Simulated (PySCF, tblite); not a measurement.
# C7H4BrN: changes of charge, electronic excitations

What do calculations give for the changes of charge, electronic excitations of C7H4BrN (`N#Cc1ccc(Br)cc1`)?

Programs: tblite 0.8.0 and PySCF 2.14.0, with routines of our own; each step states its level. All values are computed. Atoms count from 0.

## (1) The starting structure

13 atoms, charge 0, multiplicity 1; geometry from: start built from the parent or by distance geometry.

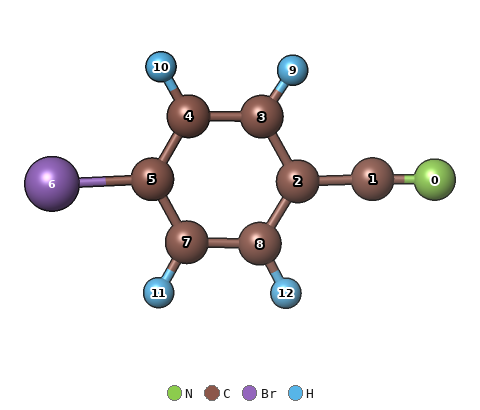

The starting geometry (nitrogen green, carbon brown, bromine purple, hydrogen blue).

## (2) Geometry optimisation with GFN2-xTB

The job: settings as JSON, then the geometry in Å.

```
{"job": {"kind": "relax", "xc": "GFN2-xTB", "basis": "xTB"}, "charge": 0, "multiplicity": 1}
N      3.708600     0.467900    -0.015600
C      2.533800     0.328900    -0.044600
C      1.118800     0.117000    -0.007200
C      0.268900     1.262700    -0.005100
C     -1.124500     1.102900     0.038300
C     -1.642300    -0.178200     0.003000
Br    -3.530600    -0.497800     0.014300
C     -0.824200    -1.294600    -0.008800
C      0.564000    -1.153800    -0.026300
H      0.729300     2.217500     0.031500
H     -1.774100     1.978000     0.040300
H     -1.224600    -2.316800    -0.026100
H      1.188000    -2.032800    -0.028900
```

Launch:

```bash
OMP_NUM_THREADS=1 python redox_run.py task.json out
```

One launch serves the whole session: the jobs run in the order shown.

Standard output:

```text
step      E/eV     max force
  0    -652.32256    4.284
  1    -652.00346   13.415
  2    -652.44379    1.571
  3    -652.46493    0.652
  4    -652.47765    0.482
  5    -652.48746    0.475
  6    -652.49067    0.194
  7    -652.49296    0.119
  8    -652.49486    0.249
  9    -652.49639    0.200
 10    -652.49716    0.069
 11    -652.49752    0.053
 12    -652.49776    0.080
 13    -652.49796    0.061
 14    -652.49811    0.032
 15    -652.49821    0.027
 16    -652.49827    0.034
 17    -652.49830    0.020
 18    -652.49831    0.008
```

Along the way: (the energy doesn't fall at every step)

```tsv
step	energy from step 0 (eV)	largest force (eV/Å)
0	0.0000	4.2838
1	0.3191	13.4155
2	-0.1212	1.5714
3	-0.1424	0.6515
4	-0.1551	0.4816
5	-0.1649	0.4754
6	-0.1681	0.1939
7	-0.1704	0.1192
8	-0.1723	0.2489
9	-0.1738	0.2000
10	-0.1746	0.0687
11	-0.1750	0.0532
12	-0.1752	0.0800
13	-0.1754	0.0610
14	-0.1756	0.0319
15	-0.1757	0.0270
16	-0.1757	0.0342
17	-0.1757	0.0201
18	-0.1757	0.0081
```

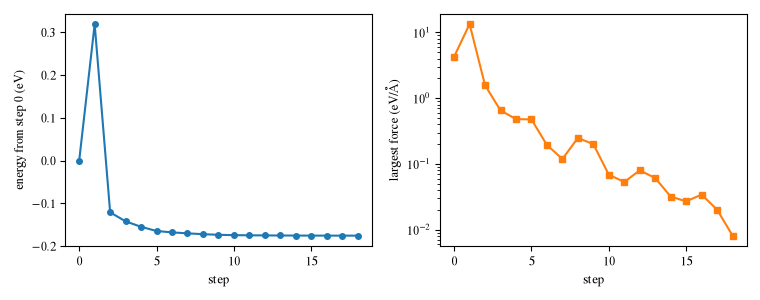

Energy and force, step by step.

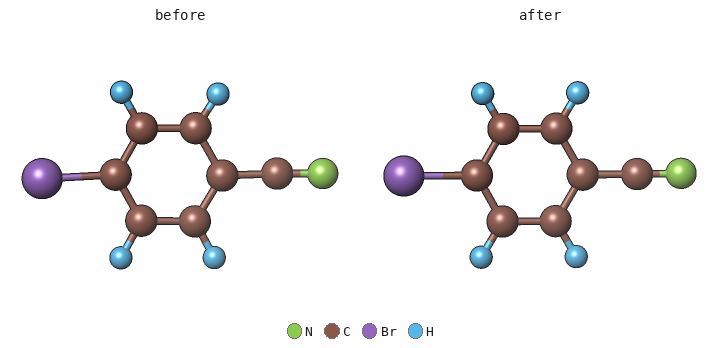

The geometry before (left) and after (right).

Distances of close pairs at the start and the end, largest changes first:

```tsv
bond	before (Å)	after (Å)	change (Å)
N0–C1	1.183	1.146	-0.038
C2–C3	1.427	1.396	-0.031
C3–C4	1.403	1.381	-0.023
C7–H11	1.098	1.079	-0.019
C3–H9	1.061	1.080	+0.019
C1–C2	1.431	1.415	-0.016
C7–C8	1.395	1.381	-0.015
C5–Br6	1.915	1.902	-0.013
```

The next job starts from the end point, and lists it.

## (3) Vibrational analysis with GFN2-xTB

The job: settings as JSON, then the geometry in Å.

```
{"job": {"kind": "ir", "xc": "GFN2-xTB", "basis": "xTB"}, "charge": 0, "multiplicity": 1}
N      3.649190     0.459511    -0.028464
C      2.513014     0.311310    -0.020270
C      1.109114     0.134440    -0.010034
C      0.271146     1.250339     0.012361
C     -1.099182     1.082599     0.021881
C     -1.625901    -0.200347     0.007181
Br    -3.514120    -0.431574     0.016974
C     -0.804947    -1.318123    -0.013919
C      0.565778    -1.151046    -0.022449
H      0.699082     2.241384     0.022238
H     -1.755344     1.938795     0.040944
H     -1.236891    -2.306733    -0.023454
H      1.220286    -2.009582    -0.038446
```

Standard output:

```text
mode    cm-1     km/mol
  1      71.8      7.28
  2     121.7      9.62
  3     210.0      1.50
  4     247.6      0.02
  5     256.1      1.49
  6     364.5      0.01
  7     405.0      1.45
  8     525.0      0.51
  9     532.5      3.89
 10     534.6     10.86
 11     609.7      0.88
 12     665.6      3.60
 13     780.0     11.75
 14     808.9     27.55
 15     864.6      0.01
 16     911.9      0.01
 17     921.6      0.02
 18     991.1     13.97
 19    1087.8     13.28
 20    1129.8      5.62
 21    1183.3      2.34
 22    1233.1     15.11
 23    1257.8      1.48
 24    1313.9      2.42
 25    1391.0      3.47
 26    1450.7     15.31
 27    1557.4      3.41
 28    1572.8    110.02
 29    2378.8    250.89
 30    3094.4      8.61
 31    3096.0     12.55
 32    3106.8      7.66
 33    3107.4      7.13
ZPE 225.994  H(298)-E 249.100  G(298)-E 139.574 kJ/mol  S 367.35 J/(mol K)
```

The strongest bands and the atoms that carry them (share of the mass-weighted mode):

```tsv
cm⁻¹	km/mol	atoms
809	27.6	H10 18 %, H11 18 %, H9 15 %, H12 15 %
991	14.0	C8 29 %, C3 29 %, C5 15 %
1088	13.3	C5 33 %, H10 12 %, H11 12 %, C7 11 %
1233	15.1	C2 45 %, H10 13 %, H11 12 %
1451	15.3	C2 18 %, C4 15 %, C7 15 %
1573	110.0	C3 24 %, C8 23 %, C4 18 %, C7 18 %
2379	250.9	C1 60 %, N0 39 %
3096	12.6	H9 65 %, H10 21 %
```

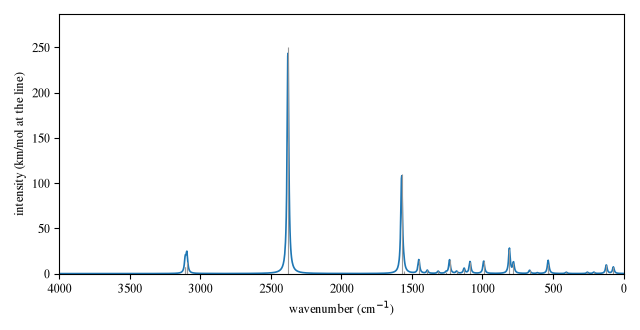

The infrared spectrum from these modes, unscaled. Lines are broadened to a width of 14 cm⁻¹ (Lorentzian).

## (4) Relaxing the molecule at PBE0-D3(BJ)/def2-SVP

Settings changed since step 3:

```diff
@@ -1,2 +1,2 @@
-{"job": {"kind": "ir", "xc": "GFN2-xTB", "basis": "xTB"}, "charge": 0, "multiplicity": 1}
+{"job": {"xc": "PBE0", "basis": "def2-SVP", "d3": "d3bj", "grid": 1, "kind": "geom"}, "charge": 0, "multiplicity": 1}
 N      3.649190     0.459511    -0.028464
```

Standard output:

```text
step   0  E = -2896.83060374  max force = 0.034577
step   1  E = -2896.83217310  max force = 0.002493
step   2  E = -2896.83219337  max force = 0.000597
step   3  E = -2896.83219414  max force = 0.000058
optimisation converged
```

Run time: 36 s. Hardware: 1 thread of AMD EPYC 9R14, shared host; peak memory 0.69 GiB.

Step by step:

```tsv
step	energy from step 0 (eV)	largest force component (eV/Å)
0	0.0000	1.7780
1	-0.0427	0.1282
2	-0.0433	0.0307
3	-0.0433	0.0030
```

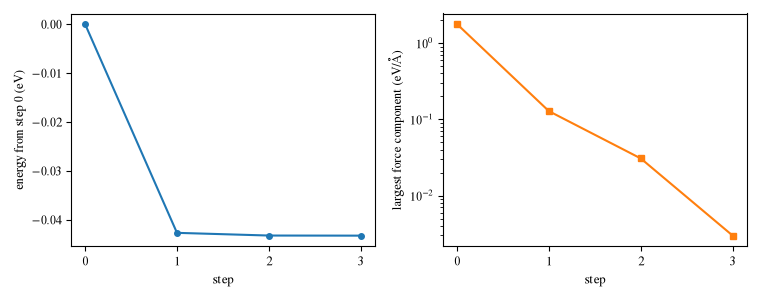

Energy and force, step by step.

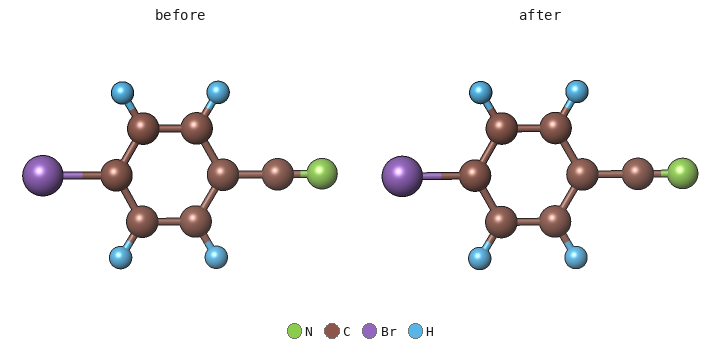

Before and after, at one scale.

Distances of close pairs at the start and the end, largest changes first:

```tsv
bond	before (Å)	after (Å)	change (Å)
C5–Br6	1.902	1.881	-0.021
C1–C2	1.415	1.432	+0.016
N0–C1	1.146	1.159	+0.014
C4–H10	1.079	1.091	+0.012
C7–H11	1.079	1.091	+0.012
C3–H9	1.080	1.091	+0.012
C8–H12	1.080	1.091	+0.012
C3–C4	1.381	1.389	+0.009
```

The final coordinates are the input of the step that follows.

```tsv
at the end point	value
point group (found at 0.08 Å tolerance)	C2v
rotational constants (GHz, main isotopes)	5.647, 0.468, 0.432
dipole moment (D)	3.10
```

## (5) Harmonic vibrations (C₇H₄BrN): PBE0-D3(BJ)/def2-SVP

The job: settings as JSON, then the geometry in Å.

```
{"job": {"xc": "PBE0", "basis": "def2-SVP", "d3": "d3bj", "grid": 2, "kind": "hessian"}, "charge": 0, "multiplicity": 1}
N      3.686418     0.470420    -0.032171
C      2.536232     0.324911    -0.023130
C      1.116251     0.143961    -0.012083
C      0.264272     1.258042     0.010941
C     -1.113950     1.083215     0.021644
C     -1.641286    -0.208765     0.009270
Br    -3.506899    -0.447943     0.024349
C     -0.805770    -1.326403    -0.013607
C      0.572028    -1.148722    -0.024262
H      0.688718     2.263410     0.020523
H     -1.780642     1.946498     0.039555
H     -1.234276    -2.329571    -0.023022
H      1.235457    -2.015040    -0.042083
```

Standard output:

```text
coarse grid: 58600 points
cycle   1  E = -2896.7813255806  dE =  4.124e-01  |g| = 4.416e-01  |ddm| = 4.855e+00
cycle   2  E = -2896.6317873945  dE =  1.495e-01  |g| = 9.289e-01  |ddm| = 1.194e+00
cycle   3  E = -2896.8293885085  dE = -1.976e-01  |g| = 1.059e-01  |ddm| = 7.741e-01
cycle   4  E = -2896.8313582650  dE = -1.970e-03  |g| = 5.632e-02  |ddm| = 1.584e-01
cycle   5  E = -2896.8320845256  dE = -7.263e-04  |g| = 1.989e-02  |ddm| = 7.803e-02
cycle   6  E = -2896.8321874907  dE = -1.030e-04  |g| = 4.710e-03  |ddm| = 2.993e-02
cycle   7  E = -2896.8321939456  dE = -6.455e-06  |g| = 9.011e-04  |ddm| = 7.535e-03
final grid: 124016 points
cycle   8  E = -2896.8322373513  dE =  1.080e-07  |g| = 1.118e-03  |ddm| = 4.751e-03
cycle   9  E = -2896.8322367587  dE =  5.926e-07  |g| = 1.807e-03  |ddm| = 3.565e-03
cycle  10  E = -2896.8322376737  dE = -9.150e-07  |g| = 2.444e-04  |ddm| = 2.337e-03
cycle  11  E = -2896.8322376881  dE = -1.433e-08  |g| = 5.081e-05  |ddm| = 2.992e-04
cycle  12  E = -2896.8322376886  dE = -5.475e-10  |g| = 1.390e-05  |ddm| = 4.970e-05
cycle  13  E = -2896.8322376887  dE = -4.366e-11  |g| = 2.974e-06  |ddm| = 1.222e-05
converged SCF energy = -2896.8322376887

mode    cm-1
  1      79.7
  2     135.6
  3     229.2
  4     267.1
  5     282.9
  6     414.6
  7     448.5
  8     560.4
  9     567.2
 10     577.8
 11     651.9
 12     744.5
 13     801.1
 14     849.9
 15     856.6
 16     992.2
 17    1002.2
 18    1029.5
 19    1109.1
 20    1125.5
 21    1189.2
 22    1245.8
 23    1304.1
 24    1370.2
 25    1446.8
 26    1529.0
 27    1639.0
 28    1680.2
 29    2395.1
 30    3230.0
 31    3231.3
 32    3243.5
 33    3244.7
ZPE 236.109  H(298)-E 258.145  G(298)-E 150.546 kJ/mol  S 360.89 J/(mol K)
```

It took 5.9 min on 1 thread of AMD EPYC 9R14, shared host; peak memory 2.5 GiB.

Zero-point energy 236.11 kJ/mol (xTB gave 225.99).

## (6) Single point (C₇H₄BrN): wB97X-D3(BJ)/ma-def2-SVP

Geometry: PBE0-D3(BJ)/def2-SVP.

Settings changed since step 5:

```diff
@@ -1,2 +1,2 @@
-{"job": {"xc": "PBE0", "basis": "def2-SVP", "d3": "d3bj", "grid": 2, "kind": "hessian"}, "charge": 0, "multiplicity": 1}
+{"job": {"kind": "sp", "xc": "wB97X", "basis": "ma-def2-SVP", "d3": "d3bj", "grid": 2}, "charge": 0, "multiplicity": 1}
 N      3.686418     0.470420    -0.032171
```

Standard output:

```text
coarse grid: 58600 points
cycle   1  E = -2897.4594838049  dE =  8.618e-01  |g| = 5.780e-01  |ddm| = 1.112e+01
cycle   2  E = -2897.4177899143  dE =  4.169e-02  |g| = 8.033e-01  |ddm| = 3.207e+00
cycle   3  E = -2897.5588175831  dE = -1.410e-01  |g| = 7.344e-02  |ddm| = 1.173e+00
cycle   4  E = -2897.5597834690  dE = -9.659e-04  |g| = 5.285e-02  |ddm| = 4.564e-01
cycle   5  E = -2897.5605012190  dE = -7.178e-04  |g| = 1.273e-02  |ddm| = 1.738e-01
cycle   6  E = -2897.5605450182  dE = -4.380e-05  |g| = 2.811e-03  |ddm| = 6.909e-02
cycle   7  E = -2897.5605485363  dE = -3.518e-06  |g| = 1.121e-03  |ddm| = 2.436e-02
final grid: 124016 points
cycle   8  E = -2897.5605353561  dE = -4.195e-07  |g| = 9.341e-04  |ddm| = 1.072e-02
cycle   9  E = -2897.5605354131  dE = -5.692e-08  |g| = 9.437e-04  |ddm| = 5.249e-03
cycle  10  E = -2897.5605356435  dE = -2.304e-07  |g| = 9.691e-05  |ddm| = 2.639e-03
cycle  11  E = -2897.5605356520  dE = -8.543e-09  |g| = 8.297e-05  |ddm| = 6.459e-04
converged SCF energy = -2897.5605356520
```

Wall time 9.8 s (1 thread of AMD EPYC 9R14, shared host); peak memory 1 GiB.

## (7) Single point (C₇H₄BrN+ (doublet)): wB97X-D3(BJ)/ma-def2-SVP

Geometry: PBE0-D3(BJ)/def2-SVP, that of another charge or spin state.

Settings changed since step 6:

```diff
@@ -1,2 +1,2 @@
-{"job": {"kind": "sp", "xc": "wB97X", "basis": "ma-def2-SVP", "d3": "d3bj", "grid": 2}, "charge": 0, "multiplicity": 1}
+{"job": {"kind": "sp", "xc": "wB97X", "basis": "ma-def2-SVP", "d3": "d3bj", "grid": 2}, "charge": 1, "multiplicity": 2}
 N      3.686418     0.470420    -0.032171
```

Standard output:

```text
final grid: 124016 points
cycle   1  E = -2897.1954327954  dE = -1.625e-02  |g| = 1.313e-01  |ddm| = 1.055e+00
cycle   2  E = -2897.1958097882  dE = -3.770e-04  |g| = 1.361e-01  |ddm| = 7.401e-01
cycle   3  E = -2897.2048978313  dE = -9.088e-03  |g| = 2.645e-02  |ddm| = 3.375e-01
cycle   4  E = -2897.2052709935  dE = -3.732e-04  |g| = 9.546e-03  |ddm| = 6.613e-02
cycle   5  E = -2897.2054471744  dE = -1.762e-04  |g| = 7.460e-03  |ddm| = 3.161e-02
cycle   6  E = -2897.2055381939  dE = -9.102e-05  |g| = 3.124e-03  |ddm| = 2.972e-02
cycle   7  E = -2897.2055767935  dE = -3.860e-05  |g| = 1.762e-03  |ddm| = 2.072e-02
cycle   8  E = -2897.2055898063  dE = -1.301e-05  |g| = 1.243e-03  |ddm| = 1.255e-02
cycle   9  E = -2897.2055964751  dE = -6.669e-06  |g| = 4.777e-04  |ddm| = 1.027e-02
cycle  10  E = -2897.2055980387  dE = -1.564e-06  |g| = 2.606e-04  |ddm| = 5.166e-03
cycle  11  E = -2897.2055984262  dE = -3.874e-07  |g| = 1.228e-04  |ddm| = 3.023e-03
cycle  12  E = -2897.2055984850  dE = -5.882e-08  |g| = 9.161e-05  |ddm| = 6.569e-04
cycle  13  E = -2897.2055985140  dE = -2.902e-08  |g| = 6.771e-05  |ddm| = 5.596e-04
cycle  14  E = -2897.2055985328  dE = -1.886e-08  |g| = 4.085e-05  |ddm| = 3.911e-04
cycle  15  E = -2897.2055985423  dE = -9.457e-09  |g| = 2.461e-05  |ddm| = 3.362e-04
converged SCF energy = -2897.2055985423
```

Run time: 22 s. Hardware: 1 thread of AMD EPYC 9R14, shared host; peak memory 1.2 GiB.

## (8) Optimising the geometry with GFN2-xTB

This step treats C7H4BrN+ (doublet), labelled `N#C[C]1C=CC(=[Br+])C=C1` (the label fixes atoms and charge, not where charge and spin sit).

The job: settings as JSON, then the geometry in Å.

```
{"job": {"kind": "relax", "xc": "GFN2-xTB", "basis": "xTB"}, "charge": 1, "multiplicity": 2}
N      3.702700     0.464300    -0.037500
C      2.525500     0.333600    -0.046100
C      1.133700     0.136300    -0.008900
C      0.261800     1.272700    -0.009700
C     -1.117200     1.079400     0.033000
C     -1.652300    -0.210500     0.000500
Br    -3.506500    -0.442100     0.013300
C     -0.794300    -1.317400    -0.008600
C      0.581000    -1.155600    -0.025500
H      0.679400     2.260700     0.025800
H     -1.787600     1.942500     0.032700
H     -1.242700    -2.336300    -0.023100
H      1.224300    -2.012700    -0.025500
```

Standard output:

```text
step      E/eV     max force
  0    -638.20760    4.202
  1    -637.85043   13.921
  2    -638.33168    1.490
  3    -638.34522    0.603
  4    -638.35174    0.541
  5    -638.35590    0.540
  6    -638.35897    0.176
  7    -638.35990    0.075
  8    -638.36070    0.133
  9    -638.36101    0.087
 10    -638.36115    0.022
 11    -638.36121    0.030
 12    -638.36124    0.031
 13    -638.36126    0.011
 14    -638.36127    0.008
```

Step by step: (the energy doesn't fall at every step)

```tsv
step	energy from step 0 (eV)	largest force (eV/Å)
0	0.0000	4.2021
1	0.3572	13.9209
2	-0.1241	1.4903
3	-0.1376	0.6028
4	-0.1441	0.5408
5	-0.1483	0.5399
6	-0.1514	0.1757
7	-0.1523	0.0754
8	-0.1531	0.1334
9	-0.1534	0.0872
10	-0.1535	0.0216
11	-0.1536	0.0301
12	-0.1536	0.0306
13	-0.1537	0.0114
14	-0.1537	0.0082
```

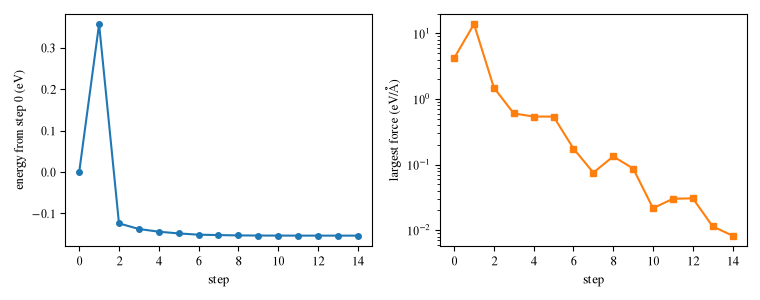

Energy and force, step by step.

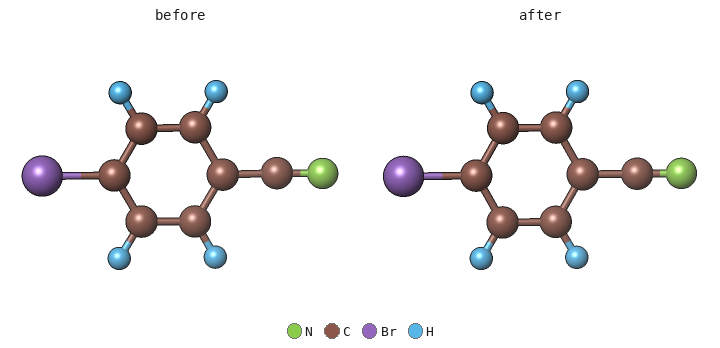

The geometry before (left) and after (right).

Distances of close pairs at the start and the end, largest changes first:

```tsv
bond	before (Å)	after (Å)	change (Å)
N0–C1	1.184	1.145	-0.039
C7–H11	1.113	1.080	-0.033
C2–C3	1.432	1.410	-0.022
C3–C4	1.393	1.374	-0.019
C5–Br6	1.869	1.882	+0.013
C4–H10	1.093	1.080	-0.013
C4–C5	1.397	1.408	+0.011
C7–C8	1.385	1.374	-0.011
```

The final coordinates are the input of the step that follows.

## (9) Harmonic vibrations with GFN2-xTB

The job: settings as JSON, then the geometry in Å.

```
{"job": {"kind": "ir", "xc": "GFN2-xTB", "basis": "xTB"}, "charge": 1, "multiplicity": 2}
N      3.642773     0.462578    -0.040180
C      2.506482     0.321135    -0.039108
C      1.106273     0.143638    -0.015897
C      0.260809     1.271914     0.010090
C     -1.102232     1.097305     0.017287
C     -1.631395    -0.207598     0.003356
Br    -3.498292    -0.446101     0.015562
C     -0.790516    -1.336982    -0.014120
C      0.572378    -1.161596    -0.018710
H      0.687377     2.264509     0.019705
H     -1.765263     1.949606     0.034395
H     -1.216603    -2.329351    -0.022036
H      1.235984    -2.014072    -0.029877
```

Standard output:

```text
mode    cm-1     km/mol
  1      29.0     11.86
  2      63.3      3.20
  3     122.4      7.35
  4     183.0      3.08
  5     247.7      0.09
  6     258.7      1.01
  7     336.2      0.01
  8     474.5     10.52
  9     516.2      1.79
 10     523.8      0.22
 11     581.3      1.66
 12     674.2      2.49
 13     772.0      0.86
 14     781.1      0.04
 15     824.9     50.82
 16     918.8      0.35
 17     918.9      0.07
 18     968.8      1.47
 19    1026.1     24.04
 20    1119.8     17.57
 21    1164.6      0.75
 22    1218.4     10.25
 23    1222.1      3.03
 24    1308.6      9.81
 25    1378.4      4.92
 26    1385.9     27.62
 27    1401.7     34.00
 28    1526.6     79.51
 29    2326.4     93.11
 30    3089.5      0.29
 31    3090.2      3.30
 32    3099.6     43.56
 33    3100.5      0.15
ZPE 219.234  H(298)-E 244.366  G(298)-E 128.218 kJ/mol  S 389.56 J/(mol K)
```

The strongest bands and the atoms that carry them (share of the mass-weighted mode):

```tsv
cm⁻¹	km/mol	atoms
825	50.8	H10 18 %, H11 18 %, H12 15 %, H9 15 %
1026	24.0	C5 36 %, C4 13 %, C7 13 %, H11 11 %
1120	17.6	H9 21 %, H12 21 %, H10 20 %, H11 20 %
1386	27.6	C2 21 %, C7 12 %, C4 12 %
1402	34.0	C4 25 %, C7 24 %, C3 15 %, C8 15 %
1527	79.5	C8 24 %, C3 24 %, C7 21 %, C4 21 %
2326	93.1	C1 60 %, N0 40 %
3100	43.6	H11 25 %, H10 25 %, H12 23 %, H9 20 %
```

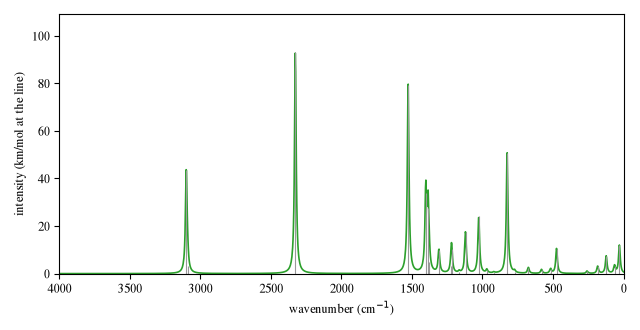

The infrared spectrum from these modes, unscaled. Lines are broadened to a width of 14 cm⁻¹ (Lorentzian).

[end of part 1 of 3]
